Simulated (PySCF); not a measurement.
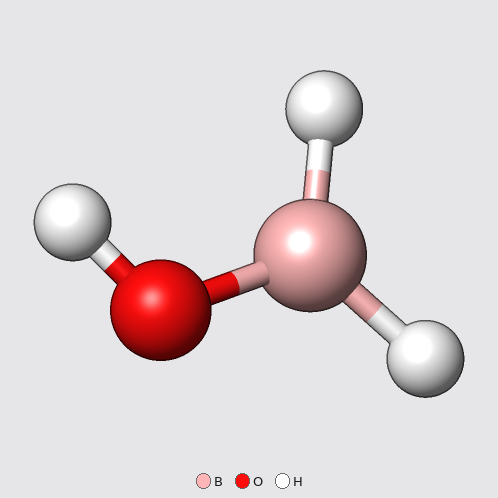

The computed structure is the end point of a PBE0-D4/def2-TZVP optimisation. No frequency run is at hand to confirm it as a minimum. Level of theory: RHF-CCSD(T), frozen core/def2-TZVPP, density fitting (PySCF 2.14.0).

Question: Give the T1 diagnostic at this level.

Answer: 0.014.

The CCSD(T)/def2-TZVPP run behind this (5 atoms in its input) took 18 s on 4 threads of virtual AMD Turin. The host was shared, so the time is rough.
